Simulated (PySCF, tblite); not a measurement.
# C4H6O2: protonation

Wanted: protonation for C4H6O2 (`O=C1CCCO1`).

Programs: tblite 0.8.0 and PySCF 2.14.0, with routines of our own; each step states its level. All values are computed. Atoms count from 0.

## 1. The system as given

12 atoms, charge 0, multiplicity 1; geometry from: start built from the parent or by distance geometry.

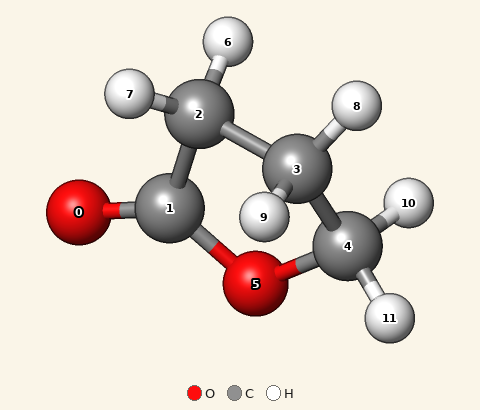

The starting geometry (oxygen red, carbon grey, hydrogen white).

## 2. Relaxing the molecule with GFN2-xTB

What the job is given:

```
{"job": {"kind": "relax", "xc": "GFN2-xTB", "basis": "xTB"}, "charge": 0, "multiplicity": 1}
O      2.182100     1.145900    -0.943500
C      1.082500     0.711200    -0.593700
C      0.906300    -0.629300     0.104300
C     -0.492500    -0.447600     0.669100
C     -1.155800     0.471200    -0.274300
O     -0.118700     1.325900    -0.761300
H      0.921200    -1.407700    -0.663700
H      1.651200    -0.783700     0.880600
H     -1.017300    -1.413400     0.812700
H     -0.424800     0.015500     1.678400
H     -1.589200    -0.057300    -1.150300
H     -1.942500     1.067900     0.189700
```

Launch:

```sh
OMP_NUM_THREADS=1 python redox_run.py task.json out
```

This one command runs all jobs of the session in turn.

The program printed:

```text
step      E/eV     max force
  0    -537.78321    2.920
  1    -537.85533    3.961
  2    -537.93090    0.813
  3    -537.94450    0.467
  4    -537.95794    0.276
  5    -537.96538    0.242
  6    -537.97000    0.157
  7    -537.97290    0.113
  8    -537.97450    0.089
  9    -537.97513    0.067
 10    -537.97550    0.054
 11    -537.97590    0.058
 12    -537.97634    0.064
 13    -537.97674    0.057
 14    -537.97707    0.054
 15    -537.97732    0.041
 16    -537.97753    0.041
 17    -537.97770    0.038
 18    -537.97783    0.028
 19    -537.97796    0.031
 20    -537.97813    0.039
 21    -537.97833    0.050
 22    -537.97855    0.053
 23    -537.97876    0.051
 24    -537.97902    0.042
 25    -537.97931    0.052
 26    -537.97954    0.040
 27    -537.97967    0.025
 28    -537.97974    0.021
 29    -537.97981    0.026
 30    -537.97992    0.035
 31    -537.98004    0.034
 32    -537.98015    0.030
 33    -537.98023    0.023
 34    -537.98030    0.024
 35    -537.98038    0.026
 36    -537.98044    0.024
 37    -537.98050    0.023
 38    -537.98055    0.025
 39    -537.98061    0.020
 40    -537.98067    0.020
 41    -537.98072    0.021
 42    -537.98075    0.014
 43    -537.98078    0.011
 44    -537.98079    0.009
```

Relaxation path: (not every step is listed)

```
step  energy from step 0 (eV)  largest force (eV/Å)
   0                   0.0000                2.9201
   1                  -0.0721                3.9614
   2                  -0.1477                0.8131
   3                  -0.1613                0.4669
   4                  -0.1747                0.2757
   5                  -0.1822                0.2417
   6                  -0.1868                0.1572
   7                  -0.1897                0.1129
   8                  -0.1913                0.0890
  11                  -0.1927                0.0576
  14                  -0.1939                0.0536
  17                  -0.1945                0.0383
  20                  -0.1949                0.0388
  23                  -0.1955                0.0507
  26                  -0.1963                0.0395
  29                  -0.1966                0.0260
  32                  -0.1969                0.0302
  35                  -0.1972                0.0259
  38                  -0.1973                0.0252
  39                  -0.1974                0.0201
  40                  -0.1975                0.0197
  41                  -0.1975                0.0210
  42                  -0.1975                0.0144
  43                  -0.1976                0.0110
  44                  -0.1976                0.0088
```

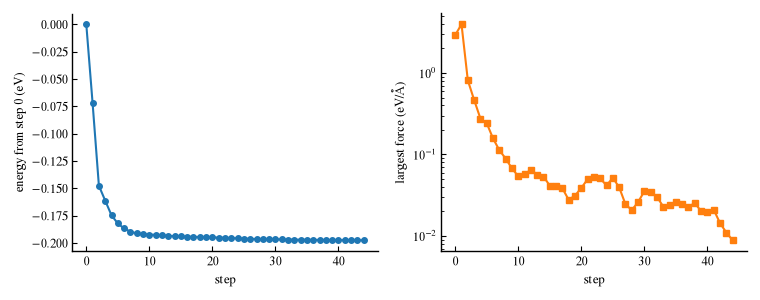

Energy and largest force along the relaxation.

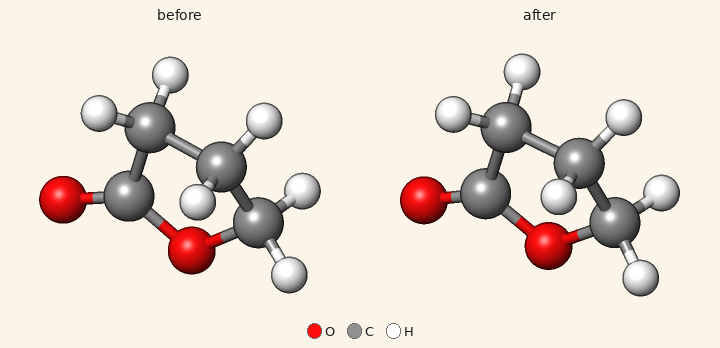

Before and after, at one scale.

Distances of close pairs at the start and the end, largest changes first:

```
  bond  before (Å)  after (Å)  change (Å)
 C3–C4       1.475      1.534      +0.059
 O0–C1       1.233      1.195      -0.038
 C3–H9       1.113      1.090      -0.022
 C3–H8       1.109      1.087      -0.021
 C1–O5       1.360      1.341      -0.019
C4–H10       1.111      1.096      -0.015
 C4–O5       1.429      1.420      -0.009
 C2–C3       1.519      1.524      +0.005
```

The end geometry stands in the next job.

## 3. Infrared spectrum with GFN2-xTB

What the job is given:

```
{"job": {"kind": "ir", "xc": "GFN2-xTB", "basis": "xTB"}, "charge": 0, "multiplicity": 1}
O      2.119629     1.171199    -1.003169
C      1.093106     0.699077    -0.615302
C      0.907865    -0.613972     0.136040
C     -0.504455    -0.495538     0.696489
C     -1.155414     0.493388    -0.278458
O     -0.098987     1.283688    -0.803823
H      0.997716    -1.428166    -0.586298
H      1.682302    -0.736505     0.889436
H     -1.039569    -1.441394     0.727174
H     -0.480810    -0.073475     1.701568
H     -1.645431    -0.023474    -1.111641
H     -1.873557     1.163802     0.195930
```

The program printed:

```text
mode    cm-1     km/mol
  1     136.7      3.47
  2     190.9      0.81
  3     478.2      8.70
  4     524.7      6.89
  5     628.6     12.08
  6     665.6      1.28
  7     825.8     13.59
  8     892.0      7.96
  9     899.9      6.98
 10     980.5      6.50
 11    1036.1     63.22
 12    1040.1     12.74
 13    1091.8     31.37
 14    1137.9    168.60
 15    1149.7    123.47
 16    1169.9     33.77
 17    1197.7     13.52
 18    1253.9      7.86
 19    1297.1      2.28
 20    1309.1     31.79
 21    1441.3      9.88
 22    1472.2      3.68
 23    1487.2      2.30
 24    1821.1    564.43
 25    2924.3     27.93
 26    2978.8      4.65
 27    2989.4     14.88
 28    3005.1     34.92
 29    3034.4     23.48
 30    3036.8      8.60
ZPE 251.795  H(298)-E 268.020  G(298)-E 176.404 kJ/mol  S 307.28 J/(mol K)
```

The strongest bands and the atoms that carry them (share of the mass-weighted mode):

```
cm⁻¹  km/mol                                atoms
1036    63.2   O5 21 %, H7 16 %, C4 16 %, C1 11 %
1092    31.4   C4 20 %, C3 20 %, O5 13 %, C2 12 %
1138   168.6  C1 31 %, H11 19 %, O5 13 %, C4 11 %
1150   123.5  C1 19 %, H10 14 %, H6 13 %, C4 12 %
1170    33.8   H8 33 %, H9 14 %, C3 11 %, C2 10 %
1309    31.8          H10 42 %, H11 23 %, C4 17 %
1821   564.4                     C1 63 %, O0 36 %
3005    34.9                              H9 82 %
```

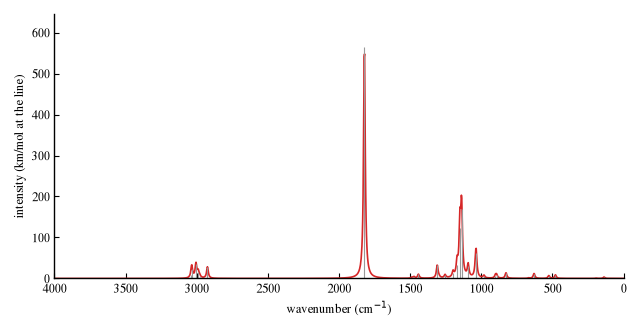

The infrared spectrum from these modes, unscaled. Lines are broadened to a width of 14 cm⁻¹ (Lorentzian).

## 4. Relaxing the molecule at PBE0-D3(BJ)/def2-SVP

The job, as its differences from that of step 3:

```diff
@@ -1,2 +1,2 @@
-{"job": {"kind": "ir", "xc": "GFN2-xTB", "basis": "xTB"}, "charge": 0, "multiplicity": 1}
+{"job": {"xc": "PBE0", "basis": "def2-SVP", "d3": "d3bj", "grid": 1, "kind": "geom"}, "charge": 0, "multiplicity": 1}
 O      2.119629     1.171199    -1.003169
```

The program printed:

```text
step   0  E = -305.93483172  max force = 0.011682
step   1  E = -305.93560376  max force = 0.002440
step   2  E = -305.93563614  max force = 0.000437
step   3  E = -305.93564054  max force = 0.000461
step   4  E = -305.93562387  max force = 0.001505
step   5  E = -305.93561958  max force = 0.001397
step   6  E = -305.93563153  max force = 0.000273
step   7  E = -305.93563647  max force = 0.000096
step   8  E = -305.93564089  max force = 0.000045
optimisation converged
```

Wall time 37 s (1 thread of Arm Neoverse V1, shared host).

Step by step:

```
step  energy from step 0 (eV)  largest force component (eV/Å)
   0                   0.0000                          0.6007
   1                  -0.0210                          0.1255
   2                  -0.0219                          0.0225
   3                  -0.0220                          0.0237
   4                  -0.0216                          0.0774
   5                  -0.0214                          0.0718
   6                  -0.0218                          0.0140
   7                  -0.0219                          0.0049
   8                  -0.0220                          0.0023
```

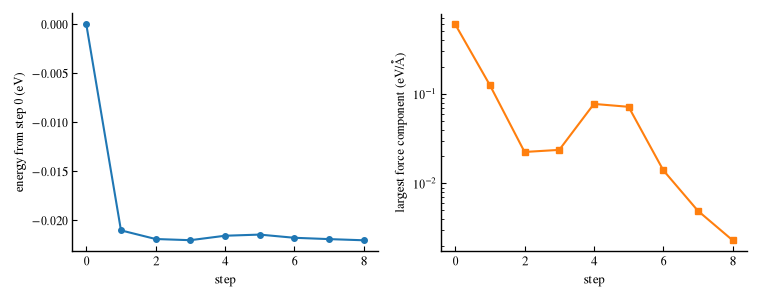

Energy and force, step by step.

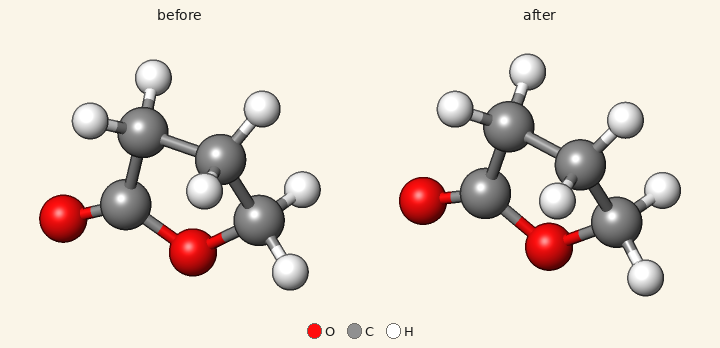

The geometry before (left) and after (right).

Close pairs (by a distance rule), those that changed most:

```
  bond  before (Å)  after (Å)  change (Å)
 C2–H6       1.092      1.104      +0.011
 C1–O5       1.341      1.352      +0.011
 C3–H8       1.087      1.098      +0.011
 C3–H9       1.090      1.101      +0.011
 C2–H7       1.087      1.097      +0.010
C4–H10       1.096      1.104      +0.008
C4–H11       1.091      1.099      +0.008
 C3–C4       1.534      1.527      -0.007
```

The next job starts from the end point, and lists it.

```
                         at the end point                value
  point group (found at 0.08 Å tolerance)                   C1
rotational constants (GHz, main isotopes)  7.361, 3.614, 2.587
                        dipole moment (D)                 4.46
```

## 5. Harmonic vibrations (C₄H₆O₂): PBE0-D3(BJ)/def2-SVP

What the job is given:

```
{"job": {"xc": "PBE0", "basis": "def2-SVP", "d3": "d3bj", "grid": 2, "kind": "hessian"}, "charge": 0, "multiplicity": 1}
O      2.194431     0.931914    -1.096469
C      1.145064     0.560767    -0.667329
C      0.837642    -0.691184     0.134814
C     -0.516302    -0.383330     0.752849
C     -1.113571     0.564625    -0.284493
O     -0.005612     1.245218    -0.857952
H      0.790092    -1.534697    -0.575102
H      1.650507    -0.901708     0.841162
H     -1.145973    -1.265408     0.932025
H     -0.387016     0.140307     1.712900
H     -1.647735     0.017282    -1.080972
H     -1.797970     1.314006     0.136467
```

The program printed:

```text
coarse grid: 10240 points
cycle   1  E = -305.7284117506  dE =  9.997e-01  |g| = 8.720e-01  |ddm| = 3.640e+00
cycle   2  E = -305.3721127651  dE =  3.563e-01  |g| = 1.623e+00  |ddm| = 2.721e+00
cycle   3  E = -305.8671520311  dE = -4.950e-01  |g| = 2.405e-01  |ddm| = 1.972e+00
cycle   4  E = -305.8778416942  dE = -1.069e-02  |g| = 8.394e-02  |ddm| = 2.745e-01
cycle   5  E = -305.8790187339  dE = -1.177e-03  |g| = 2.231e-02  |ddm| = 7.678e-02
cycle   6  E = -305.8791333757  dE = -1.146e-04  |g| = 4.858e-03  |ddm| = 2.448e-02
cycle   7  E = -305.8791381541  dE = -4.778e-06  |g| = 1.049e-03  |ddm| = 4.899e-03
final grid: 99480 points
cycle   8  E = -305.9356082129  dE = -8.598e-06  |g| = 1.291e-02  |ddm| = 2.697e-02
cycle   9  E = -305.9355521948  dE =  5.602e-05  |g| = 2.139e-02  |ddm| = 3.132e-02
cycle  10  E = -305.9356403056  dE = -8.811e-05  |g| = 2.160e-03  |ddm| = 2.046e-02
cycle  11  E = -305.9356411926  dE = -8.870e-07  |g| = 3.070e-04  |ddm| = 1.887e-03
cycle  12  E = -305.9356412083  dE = -1.576e-08  |g| = 1.232e-04  |ddm| = 3.956e-04
cycle  13  E = -305.9356412117  dE = -3.379e-09  |g| = 1.321e-05  |ddm| = 1.274e-04
cycle  14  E = -305.9356412117  dE = -3.922e-11  |g| = 2.623e-06  |ddm| = 2.050e-05
converged SCF energy = -305.9356412117

mode    cm-1
  1     158.3
  2     221.7
  3     501.9
  4     534.0
  5     645.6
  6     699.9
  7     826.2
  8     891.9
  9     905.9
 10     958.3
 11    1020.8
 12    1087.0
 13    1122.6
 14    1192.8
 15    1203.8
 16    1226.6
 17    1258.4
 18    1305.4
 19    1342.6
 20    1401.9
 21    1431.8
 22    1470.5
 23    1504.8
 24    1948.8
 25    3061.2
 26    3081.5
 27    3090.6
 28    3150.3
 29    3160.8
 30    3174.7
ZPE 260.670  H(298)-E 276.472  G(298)-E 185.770 kJ/mol  S 304.22 J/(mol K)
```

Wall time 3.1 min (1 thread of Arm Neoverse V1, shared host); peak memory 1.7 GiB.

Zero-point energy 260.67 kJ/mol (xTB gave 251.79).

## 6. Single point (C₄H₆O₂): wB97X-D3(BJ)/def2-TZVP

Geometry: PBE0-D3(BJ)/def2-SVP.

The job, as its differences from that of step 5:

```diff
@@ -1,2 +1,2 @@
-{"job": {"xc": "PBE0", "basis": "def2-SVP", "d3": "d3bj", "grid": 2, "kind": "hessian"}, "charge": 0, "multiplicity": 1}
+{"job": {"kind": "sp", "xc": "wB97X", "basis": "def2-TZVP", "d3": "d3bj", "grid": 2}, "charge": 0, "multiplicity": 1}
 O      2.194431     0.931914    -1.096469
```

The program printed:

```text
coarse grid: 10240 points
cycle   1  E = -306.5514351201  dE =  1.314e+00  |g| = 9.506e-01  |ddm| = 2.593e+00
cycle   2  E = -306.4602402259  dE =  9.119e-02  |g| = 1.267e+00  |ddm| = 1.483e+00
cycle   3  E = -306.7259291247  dE = -2.657e-01  |g| = 1.052e-01  |ddm| = 9.008e-01
cycle   4  E = -306.7272961940  dE = -1.367e-03  |g| = 6.916e-02  |ddm| = 9.656e-02
cycle   5  E = -306.7281009269  dE = -8.047e-04  |g| = 9.294e-03  |ddm| = 4.738e-02
cycle   6  E = -306.7281280209  dE = -2.709e-05  |g| = 3.802e-03  |ddm| = 1.264e-02
cycle   7  E = -306.7281326360  dE = -4.615e-06  |g| = 1.015e-03  |ddm| = 5.339e-03
final grid: 99480 points
cycle   8  E = -306.7218109186  dE = -5.031e-05  |g| = 6.992e-03  |ddm| = 3.892e-02
cycle   9  E = -306.7218090769  dE =  1.842e-06  |g| = 7.806e-03  |ddm| = 8.332e-03
cycle  10  E = -306.7218187762  dE = -9.699e-06  |g| = 4.386e-04  |ddm| = 4.410e-03
cycle  11  E = -306.7218187992  dE = -2.294e-08  |g| = 3.409e-04  |ddm| = 4.538e-04
cycle  12  E = -306.7218188187  dE = -1.955e-08  |g| = 6.727e-05  |ddm| = 2.589e-04
cycle  13  E = -306.7218188197  dE = -9.909e-10  |g| = 2.340e-05  |ddm| = 6.285e-05
converged SCF energy = -306.7218188197
```

Wall time 16 s (1 thread of Arm Neoverse V1, shared host); peak memory 0.74 GiB.

The fields below are evaluated on a grid from the run's orbitals.

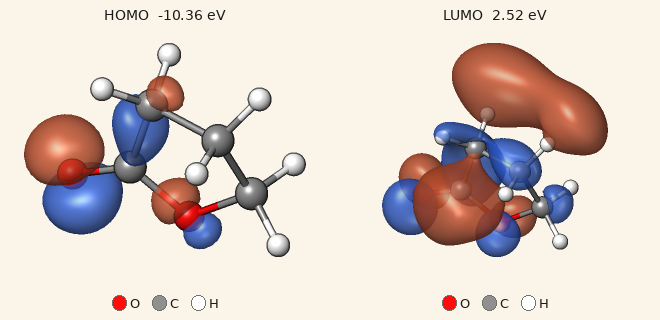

Frontier orbitals at wB97X/def2-TZVP; each surface holds 70 % of the orbital's density, blue and red mark the sign.

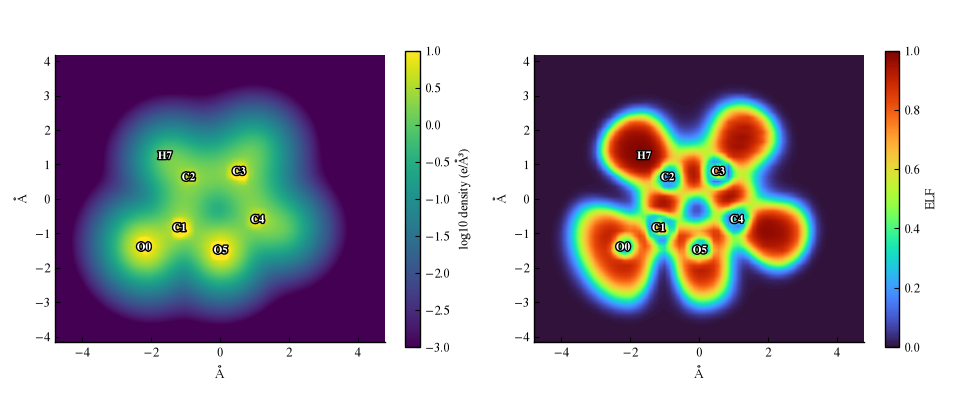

Density (left) and ELF (right) in a plane through or near 7 of the atoms.

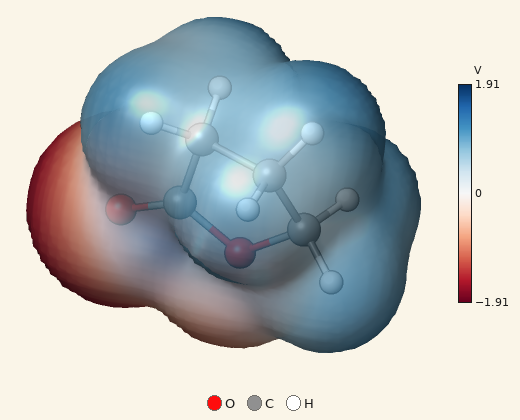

Electrostatic potential on the surface of density 0.002 e/bohr³; red is low, blue high. It runs from -1.91 V near O0 to 1.21 V near H8.

## 7. Optimising the geometry with GFN2-xTB

This step treats C₄H₇O₂+, `[OH+]=C1CCCO1`.

What the job is given:

```
{"job": {"kind": "relax", "xc": "GFN2-xTB", "basis": "xTB"}, "charge": 1, "multiplicity": 1}
O      2.210700     0.925800    -1.101800
C      1.134300     0.569400    -0.690300
C      0.855100    -0.698800     0.138000
C     -0.518800    -0.368700     0.732200
C     -1.116800     0.560800    -0.273200
O     -0.016600     1.243500    -0.866700
H      0.790500    -1.528900    -0.586100
H      1.662000    -0.892700     0.846200
H     -1.137000    -1.272200     0.930800
H     -0.396400     0.137600     1.718200
H     -1.654700     0.013300    -1.087800
H     -1.806400     1.307300     0.136300
H      2.995800     1.411700    -1.383100
```

The program printed:

```text
step      E/eV     max force
  0    -538.68417    4.706
  1    -538.83507    4.251
  2    -538.96909    1.451
  3    -539.06050    1.843
  4    -539.17305    4.028
  5    -539.30334    1.867
  6    -539.38368    1.133
  7    -539.50867    1.025
  8    -539.54849    1.017
  9    -539.59690    0.733
 10    -539.63358    0.674
 11    -539.66006    0.555
 12    -539.68740    0.630
 13    -539.70196    0.475
 14    -539.71226    0.238
 15    -539.71840    0.273
 16    -539.72265    0.166
 17    -539.72414    0.095
 18    -539.72495    0.074
 19    -539.72565    0.079
 20    -539.72629    0.075
 21    -539.72679    0.061
 22    -539.72724    0.063
 23    -539.72768    0.055
 24    -539.72809    0.060
 25    -539.72853    0.066
 26    -539.72917    0.097
 27    -539.73022    0.146
 28    -539.73182    0.169
 29    -539.73382    0.134
 30    -539.73582    0.128
 31    -539.73760    0.124
 32    -539.73927    0.163
 33    -539.74065    0.132
 34    -539.74147    0.058
 35    -539.74194    0.052
 36    -539.74230    0.051
 37    -539.74260    0.052
 38    -539.74280    0.031
 39    -539.74292    0.029
 40    -539.74305    0.031
 41    -539.74318    0.039
 42    -539.74328    0.023
 43    -539.74331    0.015
 44    -539.74333    0.012
 45    -539.74334    0.013
 46    -539.74336    0.011
 47    -539.74338    0.011
 48    -539.74339    0.009
```

The steps of the relaxation: (not every step is listed)

```
step  energy from step 0 (eV)  largest force (eV/Å)
   0                   0.0000                4.7060
   1                  -0.1509                4.2510
   2                  -0.2849                1.4508
   3                  -0.3763                1.8427
   4                  -0.4889                4.0279
   5                  -0.6192                1.8669
   6                  -0.6995                1.1328
   7                  -0.8245                1.0254
   8                  -0.8643                1.0169
  11                  -0.9759                0.5547
  14                  -1.0281                0.2377
  17                  -1.0400                0.0955
  20                  -1.0421                0.0751
  23                  -1.0435                0.0553
  26                  -1.0450                0.0966
  29                  -1.0497                0.1341
  32                  -1.0551                0.1631
  35                  -1.0578                0.0522
  38                  -1.0586                0.0313
  41                  -1.0590                0.0391
  43                  -1.0591                0.0146
  44                  -1.0592                0.0124
  45                  -1.0592                0.0127
  46                  -1.0592                0.0114
  47                  -1.0592                0.0111
  48                  -1.0592                0.0094
```

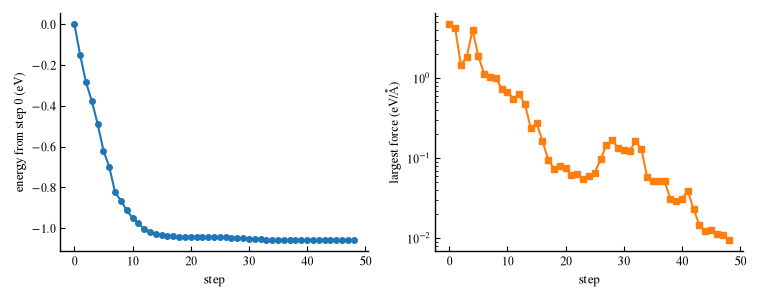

Energy and force, step by step.

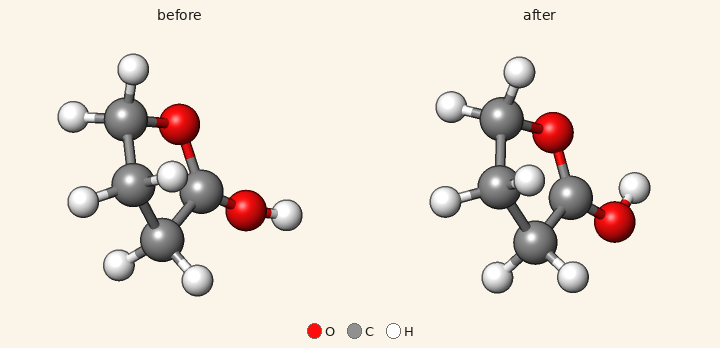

The geometry before (left) and after (right).

Distances of close pairs at the start and the end, largest changes first:

```
  bond  before (Å)  after (Å)  change (Å)
 C1–O5       1.345      1.274      -0.072
 O0–C1       1.206      1.269      +0.063
 C1–C2       1.540      1.481      -0.059
 C3–C4       1.494      1.536      +0.042
 C3–H8       1.113      1.086      -0.026
 C3–H9       1.115      1.089      -0.026
C4–H10       1.119      1.093      -0.026
 C4–O5       1.424      1.444      +0.019
```

The end geometry stands in the next job.

(Continued in part 2 of 4.)
